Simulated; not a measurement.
**TiO2 (slab): density, localisation and related maps**

Input

```
crystal:
  lattice:
    - [2.8697750156, 0.0, 0.0]
    - [-1.4348875078, 2.4852980666, 0.0]
    - [0.0, 0.0, 22.0087364864]
  atoms:
    - { symbol: Ti, position: [0.0, 0.0, 0.2557443593] }
    - { symbol: O, position: [0.3333333333, 0.6666666667, 0.3068433357] }
    - { symbol: O, position: [0.3333333333, 0.6666666667, 0.2044642591] }
    - { symbol: Ti, position: [0.0, 0.1666666667, 0.4924593652] }
    - { symbol: O, position: [0.3333333333, 0.8333333333, 0.5437393329] }
    - { symbol: O, position: [0.3333333333, 0.8333333333, 0.4413602216] }
basis:
  ecutwfc: 420
kpoints:
  mp_grid: { grid: [9, 9, 1] }
hamiltonian:
  xc: pbe
  pseudopotentials: { kind: paw, paw: { folder: soft_1 } }
  dispersion: d3bj
scf:
  occupations: { method: gaussian, width: 0.05 }
output:
  forces: true
  eigenvalues: true
  write_density: true
  write_potential: true
  elf: true
  volumetric_format: npy
relax:
  adjacent_minimum: "off"
  f_tol: 0.003
  max_steps: 20
  constraints: [{ site: 2 }, { sites: [0, 1, 3, 4, 5], fix: xy }]
efield:
  axis: 3
  dipole_correction: true
  ramp_width: 0.04
```

Launched as:

```sh
dft run input.yaml --threads 1 --pin off --max-ram 3072MiB --backend cpu --events-out ev --progress --plain --runs-dir out
```

The fields are those of the run's last geometry, not of the input's.

A point of a scan over the structure, not its minimum; computed without spin polarisation; PAW files of the earlier set (soft_1).

All numbers below come from an electronic-structure code, DFT PBE+D3(BJ), scalar-relativistic, plane waves, PAW.

The density is the valence pseudo-density of a PAW calculation; it isn't the true density close to the nuclei.

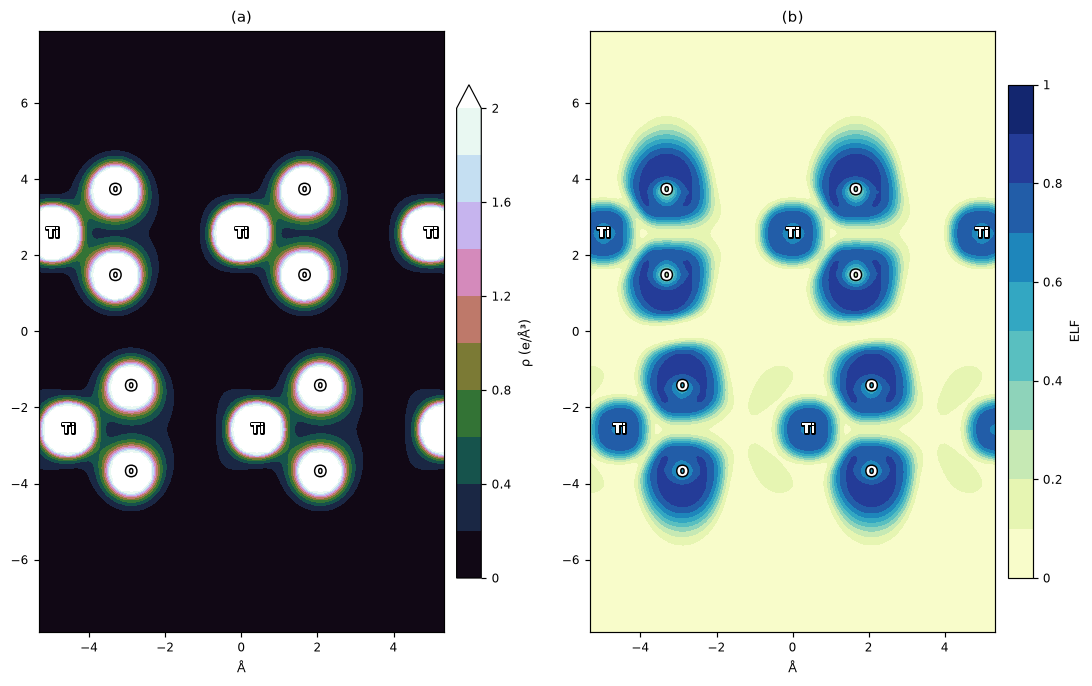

Figure 1. (a) valence electron density; (b) electron localisation function on the (110) plane of the calculation cell, a cut from vacuum to vacuum.

**Describe what can be read from this map.**

- The plane passes through Ti and O nuclei.
- Ti–O (2.00 Å): the density is about 0.68 e/Å³ at the midpoint; the ELF peaks at about 0.80 in the valence shell of O, 0.6 Å from its nucleus, and is about 0.25 at the midpoint: no shared electron pair shows on this line.
- The density dies away to nearly zero in the vacuum.
- The features right at Ti lie inside the PAW spheres, where the map follows smoothed inner orbitals and isn't to be read closely.

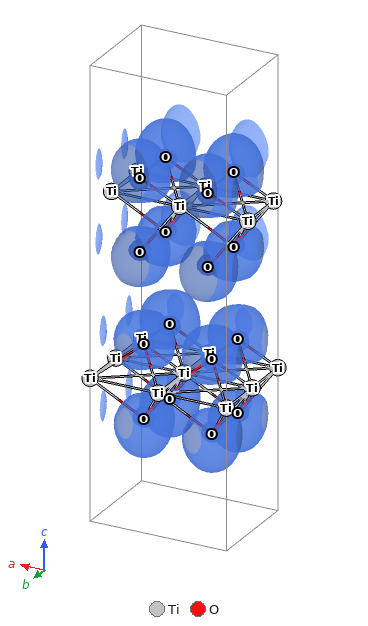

Figure 2. Isosurface of the electron localisation function at 0.65 (blue), seen at an oblique angle. Core shells and regions of very low density are left out. Sticks mark near contacts.

**Where are the electrons localised?**

The surface consists of four regions wrapped around O (the valence shell of each), counted in one cell of 6 atoms. Counts are for one cell; the picture repeats the cell along the surface. Along the contacts the grid gives the following. Ti–Ti (2.87 Å): the ELF is about 0.15 at the midpoint; no shared electron pair shows on this line.

**Does the calculation make it a metal, or give it a gap?**

It is gapped, with a Kohn–Sham gap of 1.0 eV on the k-point mesh, an upper bound to the gap of this method.

Time and hardware: the PBE+D3(BJ) relaxation behind this (6 atoms in its input) took 3.4 min (wall time) on one thread of Arm Neoverse N1, with a peak memory of 0.44 GiB. The host was shared, so the time is rough. The program was a development build.
